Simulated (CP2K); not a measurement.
# Carbon tetrafluoride: bond lengths and angles

Carbon tetrafluoride (CF₄), its geometry optimised with PBE in CP2K.

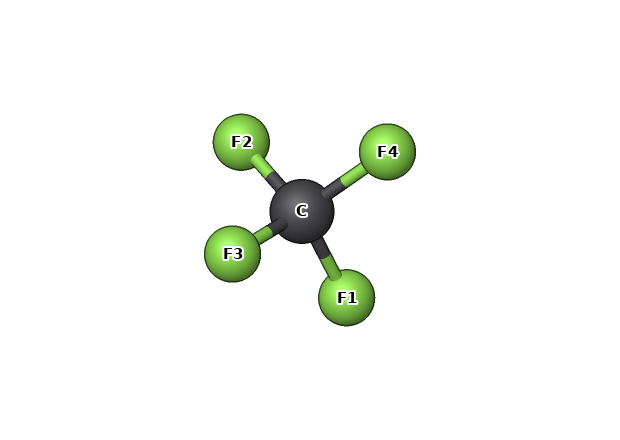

The atoms don't lie in one plane. All four bonds measure 1.349 Å. The four neighbours of C form a tetrahedron.

```
bond  length (Å)
F1–C       1.348
C–F2       1.348
C–F3       1.348
C–F4       1.350
```

```
  angle  degrees
F1–C–F2    110.2
F1–C–F3    109.2
F1–C–F4    108.8
F2–C–F3    108.8
F2–C–F4    109.4
F3–C–F4    110.4
```

Cost of the run (CP2K, relaxation, PBE, CF4, 5 atoms, basis TZV2P-MOLOPT): 77 s of wall time on 2 threads of Arm Neoverse V2, shared host.
